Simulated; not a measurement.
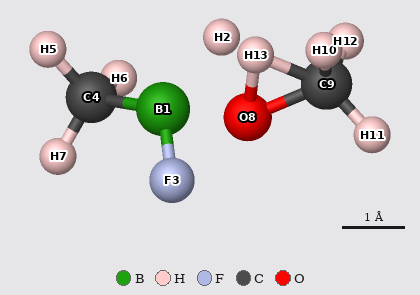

The input geometry (ball-and-stick view, seen at a tilt; atoms are numbered from 1 in the order of the input).

## C2H8BFO: geometry relaxation (part 1 of 2)

- system: C2H8BFO
- method: RKS B3LYP-D4/6-31G*

The input holds or restrains some coordinates. It belongs to a series of runs on one base structure; here: pulled along the bonds that form and break, towards end B. Figures and captions count atoms from 1; the log counts them from 0 in places.

The program's output:
```
The last accepted step is kept in [file] (removed where the run ends without a failure and the disk answers)
Engine: dft, x86_64-unknown-linux-gnu
Functional definition: B3LYP
  parameter a0 = 0.2
  parameter ax = 0.72
  parameter ac = 0.81
  exchange = (1 - a0 - ax)*slater_x + ax*b88_x + a0*exact_x
  correlation = (1 - ac)*vwn_rpa_c + ac*lyp_c
1044 factors; integrals over basis functions are off by at most 4.4e-4 eV
mean field evaluation 1: about -7633.6820 eV, gradient 6.2e1 eV
mean field evaluation 2: about -7620.6961 eV, gradient 1.0e2 eV
mean field evaluation 4: about -7641.3406 eV, gradient 3.7e0 eV
mean field evaluation 8: about -7641.3812 eV, gradient 5.6e-1 eV
mean field evaluation 16: about -7641.3818 eV, gradient 2.0e-5 eV
mean field -7641.38177954 eV, -280.8156008835 hartree, gradient 2.0e-5 eV, S^2 0.000000; 0 other end points of the search recorded, 0 dependent functions left out
the calculation of the forces begins
reference -7641.38197609 eV, -280.8156081066 hartree; 21, 21 occupied and 70, 70 virtual orbitals, 1044 factors
relax step   1: F+E_penalty+E_count = -7641.70210566 eV  Δ(F+E_penalty+E_count) = +0.000e0 eV  max|allowed force component| = 4.638e0 eV/Å  E_restraint = 26.47214069 eV  max|allowed force component, restraints' pulls added| = 2.602e1 eV/Å  Δτ_max = 0.0000 Å  (27 SCF iters, accepted)
  distance B 0 - O 7 = 1.7100 Å
  distance H 12 - H 1 = 0.8614 Å
  distance B 0 - H 1 = 1.5400 Å
  distance H 12 - O 7 = 1.2552 Å
these checks for a lower state are left out or cut short: starts, cluster_reference, orbital_swaps, neighbouring_geometries, increment
1044 factors; integrals over basis functions are off by at most 4.3e-4 eV
mean field -7642.55113764 eV, -280.8585740011 hartree, gradient 1.1e-5 eV, S^2 0.000000; 0 other end points of the search recorded, 0 dependent functions left out
[... from here on the field's lines of each further geometry are left out, up to the last ...]
relax step   2: F+E_penalty+E_count = -7642.87827392 eV  Δ(F+E_penalty+E_count) = -1.176e0 eV  max|allowed force component| = 5.656e0 eV/Å  E_restraint = 11.50078868 eV  max|allowed force component, restraints' pulls added| = 1.872e1 eV/Å  Δτ_max = 0.1990 Å  (34 SCF iters, accepted)
relax step   3: F+E_penalty+E_count = -7644.10572989 eV  Δ(F+E_penalty+E_count) = -1.227e0 eV  max|allowed force component| = 4.681e0 eV/Å  E_restraint = 3.23198900 eV  max|allowed force component, restraints' pulls added| = 9.597e0 eV/Å  Δτ_max = 0.1948 Å  (31 SCF iters, accepted)
relax step   4: F+E_penalty+E_count = -7645.38136512 eV  Δ(F+E_penalty+E_count) = -1.276e0 eV  max|allowed force component| = 3.423e0 eV/Å  E_restraint = 0.23994616 eV  max|allowed force component, restraints' pulls added| = 3.072e0 eV/Å  Δτ_max = 0.1945 Å  (29 SCF iters, accepted)
relax step   5: F+E_penalty+E_count = -7646.30699120 eV  Δ(F+E_penalty+E_count) = -9.256e-1 eV  max|allowed force component| = 2.115e0 eV/Å  E_restraint = 0.03292530 eV  max|allowed force component, restraints' pulls added| = 2.201e0 eV/Å  Δτ_max = 0.1940 Å  (28 SCF iters, accepted)
relax step   6: F+E_penalty+E_count = -7646.51763349 eV  Δ(F+E_penalty+E_count) = -2.106e-1 eV  max|allowed force component| = 1.916e0 eV/Å  E_restraint = 0.04067221 eV  max|allowed force component, restraints' pulls added| = 1.973e0 eV/Å  Δτ_max = 0.1227 Å  (28 SCF iters, accepted)
relax step   7: F+E_penalty+E_count = -7646.93624294 eV  Δ(F+E_penalty+E_count) = -4.186e-1 eV  max|allowed force component| = 1.319e0 eV/Å  E_restraint = 0.06998561 eV  max|allowed force component, restraints' pulls added| = 1.509e0 eV/Å  Δτ_max = 0.1949 Å  (28 SCF iters, accepted)
relax step   8: F+E_penalty+E_count = -7647.14560785 eV  Δ(F+E_penalty+E_count) = -2.094e-1 eV  max|allowed force component| = 1.021e0 eV/Å  E_restraint = 0.07677842 eV  max|allowed force component, restraints' pulls added| = 1.029e0 eV/Å  Δτ_max = 0.1948 Å  (27 SCF iters, accepted)
relax step   9: F+E_penalty+E_count = -7647.31089416 eV  Δ(F+E_penalty+E_count) = -1.653e-1 eV  max|allowed force component| = 1.128e0 eV/Å  E_restraint = 0.06572457 eV  max|allowed force component, restraints' pulls added| = 7.267e-1 eV/Å  Δτ_max = 0.2000 Å  (28 SCF iters, accepted)
relax step  10: F+E_penalty+E_count = -7647.37249179 eV  Δ(F+E_penalty+E_count) = -6.160e-2 eV  max|allowed force component| = 1.095e0 eV/Å  E_restraint = 0.07641625 eV  max|allowed force component, restraints' pulls added| = 1.304e0 eV/Å  Δτ_max = 0.1916 Å  (27 SCF iters, accepted)
relax step  11: F+E_penalty+E_count = -7647.34635457 eV  Δ(F+E_penalty+E_count) = +2.614e-2 eV  max|allowed force component| = 1.473e0 eV/Å  E_restraint = 0.06765879 eV  max|allowed force component, restraints' pulls added| = 1.541e0 eV/Å  Δτ_max = 0.2000 Å  (26 SCF iters, rejected (line search))
relax step  12: F+E_penalty+E_count = -7647.40417351 eV  Δ(F+E_penalty+E_count) = -3.168e-2 eV  max|allowed force component| = 1.325e0 eV/Å  E_restraint = 0.05524936 eV  max|allowed force component, restraints' pulls added| = 1.952e-1 eV/Å  Δτ_max = 0.0920 Å  (28 SCF iters, accepted)
the calculation of the forces begins
reference -7647.08880251 eV, -281.0253301093 hartree; 21, 21 occupied and 70, 70 virtual orbitals, 1044 factors
relax step  13: F+E_penalty+E_count = -7647.40792052 eV  Δ(F+E_penalty+E_count) = -3.747e-3 eV  max|allowed force component| = 1.494e0 eV/Å  E_restraint = 0.05225393 eV  max|allowed force component, restraints' pulls added| = 9.507e-2 eV/Å  Δτ_max = 0.1000 Å  (24 SCF iters, accepted)
```

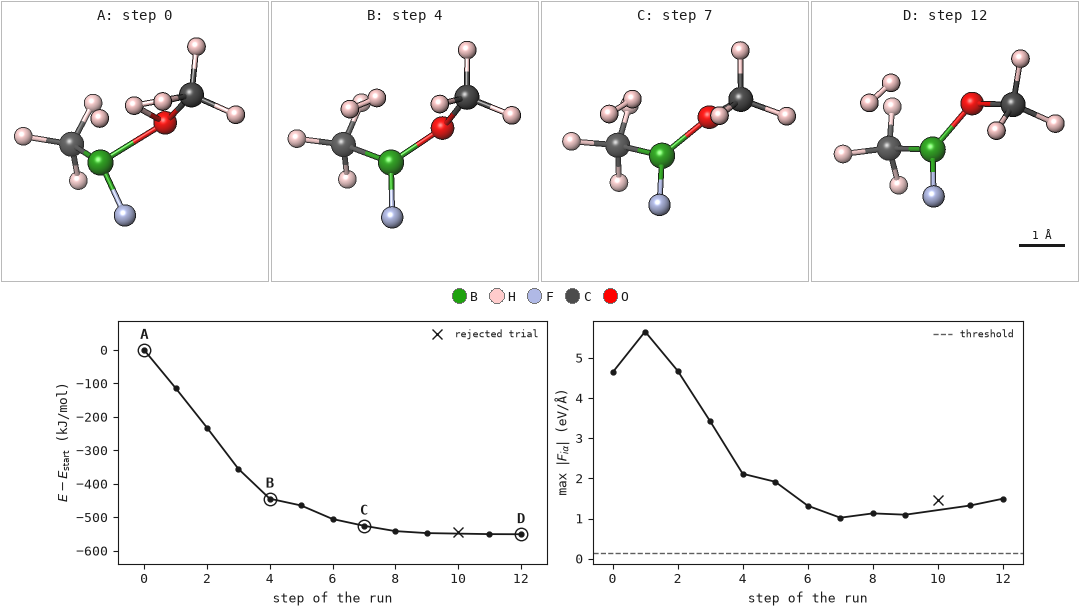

Frames of the restrained relaxation (ball-and-stick view, seen at a tilt) above the curves, on which the letters mark them (the first geometry is step 0 here and step 1 in the log).

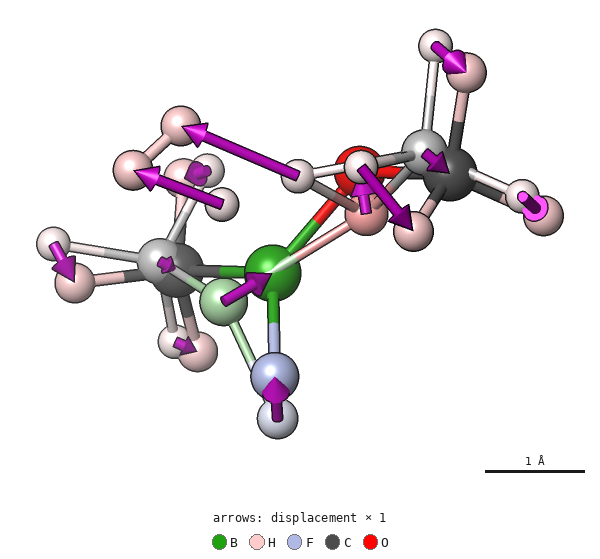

Start (faint) and end (solid) with the displacements as pink arrows, at true length (ball-and-stick view, seen at a tilt). The two geometries are laid on each other by the best rigid fit. H13 moves most after the best rigid fit: 1.32 Å. By element the largest moves are H 1.32 Å, B 0.63 Å, F 0.61 Å, O 0.44 Å, C 0.35 Å. Distances before and after: C9–H13 1.321 → 2.792 Å, O8–H13 1.255 → 2.221 Å, B1–O8 1.710 → 1.379 Å, H2–H13 0.861 → 0.708 Å. Among the angles that change: F3–B1–O8 96.8° → 119.2°, C4–B1–O8 101.3° → 120.2°, B1–O8–C9 125.0° → 121.1°. The energy falls by 550.5 kJ/mol in 12 geometry steps. The largest force component goes from 4.6 to 1.5 eV/Å. The line search rejected the trial step at point 10 (counted from 0) and went back. (Atoms are counted from 1 in the order of the input.)

```
  distance B 0 - O 7 = 1.3790 Å
  distance H 12 - H 1 = 0.7077 Å
  distance B 0 - H 1 = 2.4012 Å
  distance H 12 - O 7 = 2.2213 Å
1044 factors; integrals over basis functions are off by at most 8.9e-4 eV
mean field -7647.08860631 eV, -281.0253228991 hartree, gradient 8.8e-5 eV, S^2 0.000000; 1 other end points of the search recorded, 0 dependent functions left out
the calculation of the forces begins
reference -7647.08880251 eV, -281.0253301093 hartree; 21, 21 occupied and 70, 70 virtual orbitals, 1044 factors
Total energy: -7647.40811672 eV, -281.0370646901 hartree
Atom 0 at    -0.103459     0.625623    -0.010976 Å, force    -0.101872     0.903718     0.183876 eV/Å
Atom 1 at    -0.508935    -0.735168     1.925393 Å, force     0.380090    -1.494303     0.064235 eV/Å
Atom 2 at     1.100577     0.030430    -0.065841 Å, force    -0.020733     0.012420     0.010157 eV/Å
Atom 3 at    -1.287063     0.116301    -0.904031 Å, force     0.034859    -0.024410     0.039521 eV/Å
Atom 4 at    -1.482713    -0.948046    -0.724992 Å, force     0.003288    -0.012408    -0.007084 eV/Å
Atom 5 at    -2.209636     0.673632    -0.722699 Å, force    -0.004211     0.012808    -0.002458 eV/Å
Atom 6 at    -1.030624     0.207539    -1.967129 Å, force    -0.003586     0.003297    -0.016053 eV/Å
Atom 7 at    -0.273570     1.724678     0.804397 Å, force     0.162949    -0.504378    -0.720494 eV/Å
Atom 8 at     0.796918     2.225450     1.597175 Å, force     0.071060     0.034167     0.048839 eV/Å
Atom 9 at     1.514065     1.441795     1.861580 Å, force    -0.014169    -0.002730     0.004256 eV/Å
Atom 10 at     1.325514     3.015908     1.053349 Å, force     0.000617     0.020394     0.001752 eV/Å
Atom 11 at     0.366982     2.648645     2.509231 Å, force     0.006968     0.009591     0.002568 eV/Å
Atom 12 at    -0.730555    -0.071186     2.029242 Å, force    -0.515259     1.041834     0.390885 eV/Å
Dipole moment:     0.057222     0.101120     0.107743 e Å
```

Trajectory as extended XYZ (Å, eV, eV/Å), 13 frames, from step=1 to step=13:
```
13
Properties=species:S:1:pos:R:3:forces:R:3 step=1 energy=-7641.70211
B     0.0000    0.0000    0.0000   -0.5326   4.4070   0.8420
H     0.0000    0.0000    1.5400   -0.4565  -4.6378  -0.6732
F     1.1431    0.0000   -0.6600    1.0101  -1.8930   0.0180
C    -1.3856    0.0000   -0.8000   -0.1535  -1.1544   0.7398
H    -1.9458   -0.9305   -0.5708   -0.1482   0.4265  -0.4053
H    -1.9898    0.8797   -0.4946    0.3162  -0.5598  -0.1204
H    -1.1839    0.0508   -1.8903   -0.0508  -0.0926   0.5291
O     0.0766    1.6210    0.5392   -0.4766   1.9718  -0.4108
C     0.5817    2.0371    1.7994    1.2946   3.7217  -0.0490
H     0.8819    1.1469    2.3906    0.6899   0.6885   0.9416
H     1.4635    2.6937    1.6467   -0.1842  -0.3623   0.2971
H    -0.2049    2.5965    2.3475    0.4174  -0.2135   0.0386
H     0.0407    0.8604    1.5370   -1.7258  -2.3020  -1.7476
13
Properties=species:S:1:pos:R:3:forces:R:3 step=2 energy=-7642.87827
B    -0.0043    0.1331   -0.1219    0.2314   5.6564   0.5921
H    -0.0065   -0.0424    1.7343   -0.8751  -2.6970  -0.1818
F     1.1745   -0.0236   -0.6808    0.5146  -1.8661   0.1029
C    -1.3976   -0.0058   -0.8089   -0.2303  -0.8387   0.4424
H    -1.9484   -0.9300   -0.5735   -0.0319   0.1822  -0.2888
H    -1.9891    0.8732   -0.4974    0.1610  -0.4520  -0.1562
H    -1.1880    0.0485   -1.8888   -0.2490  -0.1277   0.1220
O     0.0877    1.6802    0.4179    0.3296  -0.2275   1.2928
C     0.5757    2.0464    1.7675    0.9209   2.4832  -1.2667
H     0.8890    1.1636    2.3941    0.5203   1.5672  -0.0037
H     1.4635    2.6915    1.6500   -0.2066  -0.0943   0.0388
H    -0.1994    2.5947    2.3435    0.2111  -0.2175  -0.3344
H     0.0204    0.7262    1.6487   -1.2959  -3.3682  -0.3594
13
Properties=species:S:1:pos:R:3:forces:R:3 step=3 energy=-7644.10573
B    -0.0015    0.2880   -0.2259    0.6108   4.6809   0.7992
H    -0.0232   -0.0964    1.8612   -1.0072  -4.3710   0.2983
F     1.1866   -0.0488   -0.6811    0.3004  -1.5160  -0.0106
C    -1.4014   -0.0108   -0.8085   -0.0435  -0.0792   0.0004
H    -1.9465   -0.9304   -0.5740    0.1940  -0.0141  -0.0820
H    -1.9888    0.8678   -0.5002   -0.1156  -0.3882  -0.2495
H    -1.1933    0.0453   -1.8889   -0.4744  -0.1429  -0.0427
O     0.1076    1.7178    0.3183    0.3660  -1.1854   2.6342
C     0.5789    2.0622    1.7383    0.7460   1.3474  -1.3348
H     0.8958    1.1919    2.3869    0.4669   1.8478  -0.6990
H     1.4628    2.6950    1.6472   -0.0652   0.2975  -0.2140
H    -0.1976    2.5928    2.3345    0.1123  -0.2108  -0.7489
H    -0.0019    0.5812    1.7768   -1.0904  -0.2662  -0.3506
13
Properties=species:S:1:pos:R:3:forces:R:3 step=4 energy=-7645.38137
B     0.0179    0.4513   -0.2957    0.7782   1.5865   0.7672
H    -0.0675   -0.2403    1.9540   -0.6102  -3.4226   0.2896
F     1.1917   -0.0795   -0.6686   -0.3222  -0.5727   0.1138
C    -1.3933    0.0042   -0.8069    0.3729   0.2580  -0.2551
H    -1.9282   -0.9315   -0.5680    0.6345   0.2129   0.0791
H    -2.0007    0.8591   -0.5117   -0.5121  -0.0780  -0.2346
H    -1.2127    0.0428   -1.8932   -0.5570  -0.1125  -0.1263
O     0.1323    1.7479    0.2786    0.3616  -0.3602   2.8707
C     0.6022    2.0915    1.7144   -0.1619   0.6498  -1.7452
H     0.9163    1.2608    2.3507    0.4603   0.4364  -0.5462
H     1.4674    2.7207    1.6318    0.3233   0.7312  -0.3516
H    -0.1929    2.5890    2.3003   -0.0043   0.0154  -0.7750
H    -0.0550    0.4394    1.8989   -0.7632   0.6558  -0.0863
13
Properties=species:S:1:pos:R:3:forces:R:3 step=5 energy=-7646.30699
B     0.0337    0.5013   -0.2524    0.4273   1.0295  -0.0556
H    -0.1355   -0.4212    1.9710   -0.2095  -2.1146   0.1843
F     1.1819   -0.0931   -0.6330   -0.2979  -0.2007   0.3949
C    -1.3713    0.0288   -0.8085    0.3187   1.7402  -0.1522
H    -1.8451   -0.8994   -0.5578    0.0763  -0.7493   0.4146
H    -2.0506    0.8625   -0.5305    0.0094  -0.5295  -0.2956
H    -1.2442    0.0438   -1.8994   -0.2358  -0.0512  -0.1117
O     0.1370    1.7721    0.3288    0.2655  -0.4175   1.9388
C     0.6279    2.1568    1.6918    1.1925  -0.7050  -1.5597
H     0.9728    1.2882    2.3130   -0.0309   0.8474  -0.7858
H     1.5077    2.8280    1.5854   -0.7030  -0.1201  -0.0642
H    -0.1848    2.6107    2.2361   -0.3829   0.4781   0.0046
H    -0.1522    0.2771    1.9402   -0.4295   0.7925   0.0876
```

Timing: the B3LYP-D4/6-31G* relaxation behind this (13 atoms in its input) took 2 min of wall time on 2 threads of Intel Xeon at 2.5 GHz (Skylake/Cascade Lake), with a peak memory of 0.2 GiB. The command was `dft run input.yaml --threads 2 --pin off --max-ram 3072MiB --backend cpu --events-out ev --progress --plain --runs-dir out`. The host was shared with other jobs. The program was a development build.
